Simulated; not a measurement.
# HfC/GaN/HfC, plane by plane

A film of GaN between HfC on both sides, with empty space beyond the electrodes. The atoms were relaxed with PBE.

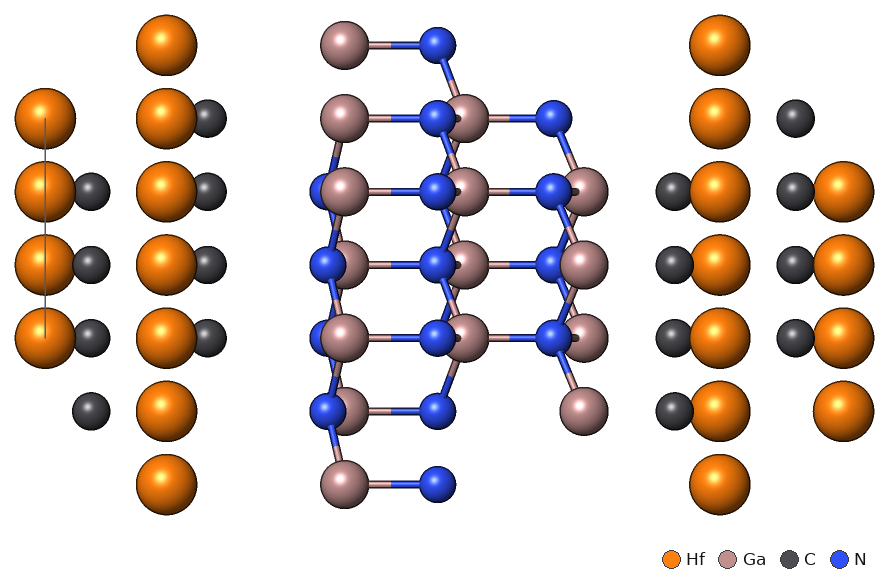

GaN has the zinc-blende structure here. Left to right the picture shows four planes of HfC, six planes that each hold Ga or N, and four planes of HfC. From its first to its last plane the GaN film measures 5.69 Å. Next to it the electrodes' nearest planes stand 2.67 Å away on the left and 2.02 Å on the right. To share one net in the plane, the materials are stretched (+) or compressed (−) along the interface: HfC by −1.1 % and GaN by +1.1 %.

| plane | atoms | distance to the next (Å) |
| --- | --- | --- |
| 1 | 1 Hf | 1.02 |
| 2 | 1 C | 1.67 |
| 3 | 1 Hf | 0.91 |
| 4 | 1 C | 2.67 |
| 5 | 1 N | 0.37 |
| 6 | 1 Ga | 2.07 |
| 7 | 1 N | 0.61 |
| 8 | 1 Ga | 1.97 |
| 9 | 1 N | 0.67 |
| 10 | 1 Ga | 2.02 |
| 11 | 1 C | 1.00 |
| 12 | 1 Hf | 1.69 |
| 13 | 1 C | 1.06 |
| 14 | 1 Hf |  |

Cost of the run (relaxation of atoms, PBE, Hf4Ga3C4N3, 14 atoms, k-mesh 8×8×1, cutoff 420 eV): 59 s of wall time on 4 threads of Intel Xeon Platinum 8375C at 2.90GHz (Ice Lake), shared host.
